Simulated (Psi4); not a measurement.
**U-revPBE/def2-SVPD run of C2H3S (SMILES C=[C]S)**

What is the vertical ionisation energy of C2H3S at U-revPBE/def2-SVPD? 

The calculation is run with Psi4 1.11.

2 further runs of the same task are left out: 2 set aside as unsound or not needed.

## Step 1: The molecule

C2H3S: 6 atoms, total charge 0, spin state doublet. As SMILES, `C=[C]S`. Geometry: relaxed at GFN2-xTB.

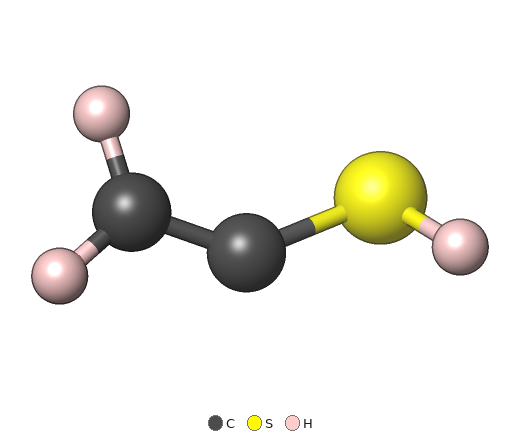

The structure, seen from a chosen angle (carbon dark grey, sulfur yellow, hydrogen pink).

## Step 2: Energy and forces at U-revPBE/def2-SVPD

The input, job.in:

```
memory 1.6 GB

molecule {
  0 2
  C     -0.357980     0.138860    -0.976080
  C     -0.265150    -0.162780     0.286270
  S      0.936320    -0.665150     1.366470
  H     -1.323590     0.290760    -1.434170
  H      0.493710     0.303210    -1.632720
  H      0.516690     0.095090     2.390240
  symmetry c1
  no_reorient
  no_com
}

set reference uks
set puream true
set e_convergence 1e-09
set d_convergence 1e-08
set scf_type pk
set dft_radial_points 99
set dft_spherical_points 590
set maxiter 200

result, w = gradient('revpbe/def2-SVPD', return_wfn=True)
oeprop(w, 'QUADRUPOLE', 'MAYER_INDICES', 'DIPOLE', title='REVPBE')
```

Launch:

```
$ psi4 job.in job.out -n 1
```

job.out:

```text
[...]
  Running in c1 symmetry.
[...]
  Nuclear repulsion =   85.843448263747604
[...]
  Multiplicity = 2
[...]
  Nalpha       = 16
  Nbeta        = 15
[...]
    Number of basis functions: 91
[...]
   @UKS iter   1:  -475.44438055492236    1.38919e-01   8.82910e-03 DIIS/ADIIS
[...]
   @UKS iter  15:  -475.84258475326004   -5.96856e-12   7.96876e-09 DIIS
[...]
   @S^2 Observed:                7.555071406E-01
[...]
    Orbital Energies [Eh]
    ---------------------
    Alpha Occupied:
       1A    -88.092919     2A     -9.948632     3A     -9.915842
       4A     -7.720205     5A     -5.742418     6A     -5.739115
       7A     -5.733023     8A     -0.753153     9A     -0.663531
      10A     -0.493508    11A     -0.424310    12A     -0.388721
      13A     -0.367974    14A     -0.295250    15A     -0.238322
      16A     -0.176407
    Alpha Virtual:
      17A     -0.042444    18A     -0.021391    19A     -0.000843
      20A      0.026928    21A      0.041264    22A      0.050067
      23A      0.063772    24A      0.084871    25A      0.098826
[...]
  @UKS Final Energy:  -475.84258475326004
   => Energetics <=
    Nuclear Repulsion Energy =             85.8434482637476037
    One-Electron Energy =                -823.4630761839733850
    Two-Electron Energy =                 299.2433973575225536
    DFT Exchange-Correlation Energy =     -37.4663541905568209
    Empirical Dispersion Energy =           0.0000000000000000
    VV10 Nonlocal Energy =                  0.0000000000000000
    Total Energy =                       -475.8425847532600415
[...]
  -Total Gradient:
     Atom            X                  Y                   Z
    ------   -----------------  -----------------  -----------------
       1        0.001593453369    -0.006860859368     0.023681065247
       2        0.004910537994     0.005425786654    -0.025669810116
       3       -0.011153755978     0.010214364884    -0.000976473546
       4        0.015370918378    -0.000948464713     0.007717421860
       5       -0.011843714335    -0.001605215974     0.006724964954
       6        0.001125176272    -0.006225433283    -0.011476567923
[...]
 Multipole Moments:
 ------------------------------------------------------------------------------------
     Multipole            Electronic (a.u.)      Nuclear  (a.u.)        Total (a.u.)
 ------------------------------------------------------------------------------------
 L = 1.  Multiply by 2.5417464519 to convert [e a0] to [Debye]
 Dipole X            :        -20.5849238           20.6531003            0.0681765
 Dipole Y            :         19.2850213          -19.0803001            0.2047212
 Dipole Z            :        -32.1646495           32.2160699            0.0514204
 Magnitude           :                                                    0.2218172
 L = 2.  Multiply by 1.3450342976 to convert [e a0^2] to [Debye ang]
 Quadrupole XX       :        -82.0514675           62.4238420          -19.6276255
 Quadrupole XY       :         36.1133278          -36.3891401           -0.2758123
[...]
```

It took 52 s on 1 thread of Intel Xeon Platinum 8488C (Sapphire Rapids), shared host; peak memory 0.76 GiB.

## Step 3: The singlet cation: a single-point energy at revPBE/def2-SVPD

The input, job.inp:

```
memory 1.6 GB

molecule system {
  1 1
  C
  C 1 R2
  S 2 R3 1 A3
  H 1 R4 2 A4 3 D4
  H 1 R5 4 A5 2 D5
  H 3 R6 2 A6 1 D6

  R2 = 1.301204
  R3 = 1.691963
  A3 = 137.63409
  R4 = 1.079501
  A4 = 120.53846
  D4 = 170.51797
  R5 = 1.087917
  A5 = 115.01666
  D5 = -177.26205
  R6 = 1.342445
  A6 = 95.55273
  D6 = 140.13098
  units angstrom
  symmetry c1
  no_reorient
  no_com
}

set basis def2-SVPD
set reference rks
set puream true
set e_convergence 1e-09
set d_convergence 1e-08
set scf_type pk
set dft_radial_points 99
set dft_spherical_points 590

e_tot = energy("revpbe")
```

Launch:

```
$ psi4 -n 1 job.inp job.out
```

job.out:

```text
[...]
  Running in c1 symmetry.
[...]
  Nuclear repulsion =   85.843440213277873
[...]
  Multiplicity = 1
[...]
  Nalpha       = 15
  Nbeta        = 15
[...]
    Number of basis functions: 91
[...]
   @RKS iter   1:  -475.24944485810141    3.33854e-01   7.66562e-03 DIIS/ADIIS
[...]
   @RKS iter  13:  -475.54339287008963   -2.84217e-12   1.90329e-09 DIIS
[...]
    Orbital Energies [Eh]
    ---------------------
    Doubly Occupied:
       1A    -88.376339     2A    -10.249670     3A    -10.180915
       4A     -8.001164     5A     -6.023903     6A     -6.019372
       7A     -6.014414     8A     -1.016543     9A     -0.924242
      10A     -0.742790    11A     -0.676362    12A     -0.638093
      13A     -0.618440    14A     -0.548878    15A     -0.487777
[...]
  @RKS Final Energy:  -475.54339287008963
   => Energetics <=
    Nuclear Repulsion Energy =             85.8434402132778729
    One-Electron Energy =                -815.1755920715584125
    Two-Electron Energy =                 290.9170293048681515
    DFT Exchange-Correlation Energy =     -37.1282703166772095
    Empirical Dispersion Energy =           0.0000000000000000
    VV10 Nonlocal Energy =                  0.0000000000000000
    Total Energy =                       -475.5433928700896331
[...]
 Multipole Moments:
 ------------------------------------------------------------------------------------
     Multipole            Electronic (a.u.)      Nuclear  (a.u.)        Total (a.u.)
 ------------------------------------------------------------------------------------
 L = 1.  Multiply by 2.5417464519 to convert [e a0] to [Debye]
 Dipole X            :         -0.5075361            0.7978560            0.2903199
 Dipole Y            :         -1.0964108            1.3421596            0.2457488
 Dipole Z            :          2.2792717           -2.6751939           -0.3959222
 Magnitude           :                                                    0.5490287
[...]
```

It took 24 s on 1 thread of Intel Xeon Platinum 8488C (Sapphire Rapids), shared host; peak memory 0.76 GiB.

## Step 4: Outcome

Level: U-revPBE/def2-SVPD.

| quantity | value |
| --- | --- |
| doublet C2H3S: total energy | -475.84258 Eh |
| doublet C2H3S: dipole moment | 0.56 D |
| doublet C2H3S: HOMO energy (highest over α and β) | -4.80 eV |
| doublet C2H3S: LUMO energy (lowest over α and β) | -3.14 eV |
| doublet C2H3S: ⟨S²⟩ | 0.756 |
| doublet C2H3S: largest force on an atom | 1.373 eV/Å |
| singlet cation: total energy | -475.54339 Eh |
| singlet cation: HOMO energy | -13.27 eV |
| singlet cation: LUMO energy | -11.42 eV |
| singlet cation: HOMO–LUMO gap | 1.85 eV |
| vertical ionisation energy (to the singlet cation) | 8.141 eV |

**Reading.** The vertical ionisation energy comes to 8.14 eV (786 kJ/mol). The largest force (doublet C2H3S) is 1.37 eV/Å: the shape isn't a stationary point for this species at this level. Only the singlet of the ionised species was computed; a triplet could lie lower.
